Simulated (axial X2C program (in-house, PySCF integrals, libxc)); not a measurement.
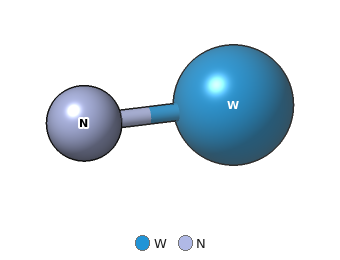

Fig. 1: The molecule at the reference distance of 1.662 Å.

# Run report: WN⁻, relativistic diatomic calculation

- system: WN⁻. The reference is closed-shell WN⁻; the roots are vertical excitation energies. The distance is the PBE0 minimum at charge −1.
- method: EOM-EE-CCSD, two-component X2C with atomic mean-field Coulomb and Gaunt terms, W dyall-acv3z, N dyall-av3z (cores contracted) (axial X2C program (in-house, PySCF integrals, libxc))

### The input
```
{"zs": [74, 7], "q": -1, "bas": ["dyall-acv3z", "dyall-av3z"], "r0": 1.8, "eom": "ee", "thr": -2.0, "nmax": 88}
```

The line is the task of a batch: nuclear charges, charge, bases, a first guess of the distance and further settings. This report covers the levels named above. The log is that of the reference distance 1.662 Å.

Hardware: 1 thread of Arm Neoverse V1, 112 GiB of memory available, shared host.

The run was one of a batch that the task file lists, launched with:
```bash
python <driver script> task.json out
```

### Log
```
two-component X2C + atomic mean field  HF
basis functions 251  fitting functions 1223  grid points 5075
iter        total energy     max residual
   1     -16191.547364304     9.91e-01
   2     -16191.595761678     1.77e-02
   3     -16191.597488010     1.64e-02
   4     -16191.600691533     4.38e-03
   5     -16191.601044976     3.87e-03
   6     -16191.601292148     1.26e-03
   7     -16191.601400148     6.03e-04
   8     -16191.601420696     4.18e-04
   9     -16191.601430479     2.24e-04
  10     -16191.601434744     1.41e-04
  11     -16191.601435719     3.08e-05
  12     -16191.601435847     6.32e-06
  13     -16191.601435858     3.46e-06
  14     -16191.601435860     2.50e-06
  15     -16191.601435861     1.21e-06
converged
one-electron -22554.94531907  Coulomb 6542.52271506  exact exchange -330.09930081  xc functional 0.00000000  nuclear repulsion 164.93008138  atomic mean-field constant -14.00961242
correlated 12  virtual 332  natural virtual 88  E(MP2) -0.455446772  MP2 remainder -0.070016936
iter   CCSD correlation   residual
   1     -0.324496289   3.45e-01
   2     -0.355544115   2.06e-01
   3     -0.362748183   7.36e-02
   4     -0.364862998   3.92e-02
   5     -0.365823125   1.94e-02
   6     -0.365931752   1.14e-02
   7     -0.365960300   7.66e-03
   8     -0.366111452   4.33e-03
   9     -0.366183069   2.21e-03
  10     -0.366147569   1.15e-03
  11     -0.366180406   6.30e-04
  12     -0.366176216   3.10e-04
  13     -0.366171760   1.74e-04
  14     -0.366174537   1.08e-04
  15     -0.366171342   6.97e-05
  16     -0.366170817   4.83e-05
  17     -0.366170467   3.35e-05
  18     -0.366169804   2.34e-05
  19     -0.366169886   1.65e-05
  20     -0.366169763   1.11e-05
  21     -0.366169676   6.59e-06
  22     -0.366169689   3.82e-06
(T) -0.024907192185731022  T1 0.0602  D1 0.0932  max T2 0.102
EOM-EE-CCSD roots
2*Omega      energy/Eh   energy/eV  one-particle weight
    0       0.04206159      1.1446      0.950
    0       0.04233691      1.1520      0.950
    0       0.07294059      1.9848      0.875
    0       0.07393288      2.0118      0.872
    0       0.07944823      2.1619      0.911
    2       0.03574687      0.9727      0.957
    2       0.04602141      1.2523      0.929
    2       0.06714275      1.8270      0.874
    2       0.07874532      2.1428      0.901
    4       0.04745015      1.2912      0.922
    4       0.06808817      1.8528      0.871
    4       0.08065581      2.1948      0.896
    6       0.06878635      1.8718      0.888
```

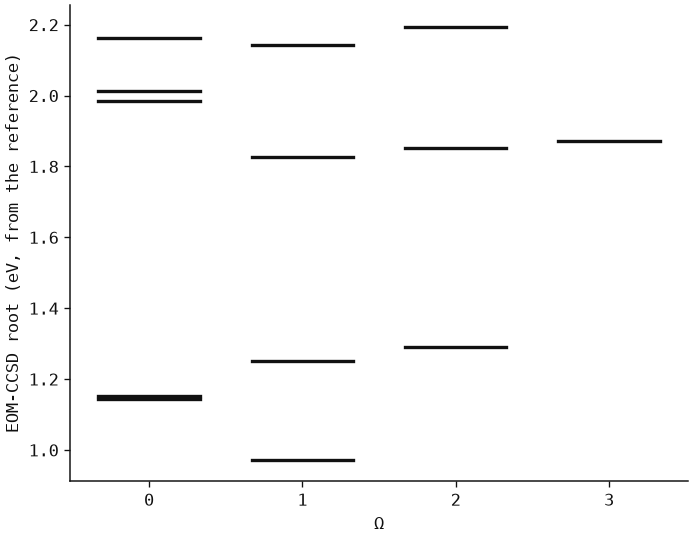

Fig. 2: EOM-CCSD roots by Ω at 1.66 Å. The lowest has Ω = 1 and lies at 0.973 eV, with one-particle weight 0.96.

### Key numbers

- outcome: converged
- HF energy of the reference WN⁻: −16191.60144 hartree
- MP2 energy of the reference WN⁻: −16192.05688 hartree
- CCSD energy of the reference WN⁻ (with the MP2 share of the virtual spinors left out of the coupled-cluster step): −16192.03762 hartree
- CCSD(T) energy of the reference WN⁻: −16192.06253 hartree
- T1 diagnostic (spinor form; for a closed shell √2 times the usual value): 0.060
- wall time: 56 s
- peak memory: 0.8 GiB
